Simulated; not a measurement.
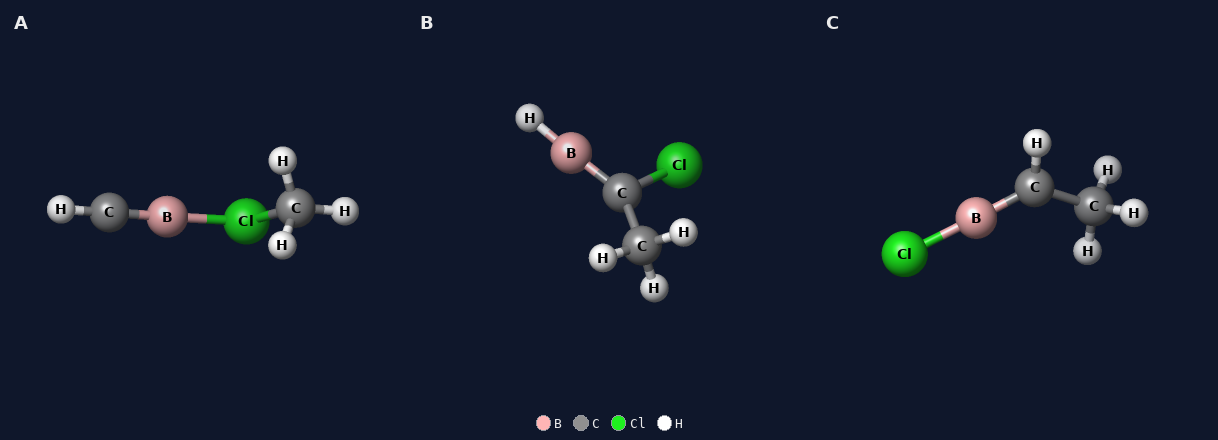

3 stationary structures of one formula. Geometries: PBE0-D4/def2-TZVP. Electronic energies: RHF-CCSD(T) (frozen core)/def2-TZVPP, without zero-point energy. No frequency run is at hand to confirm each as a minimum. Each is one conformer, not always the lowest.

Question: Which structure is the most stable?

Answer: C is lowest (Cs); B lies 34.5 kcal/mol above it (Cs), A lies 93.1 kcal/mol above it (Cs).

Run times: 3 timed runs behind this (CCSD(T)/def2-TZVPP; inputs of 8 atoms) took 17 to 18 s of wall time each, on 2 threads of AMD EPYC 9R45. The hosts were shared with other jobs. The program was a development build.
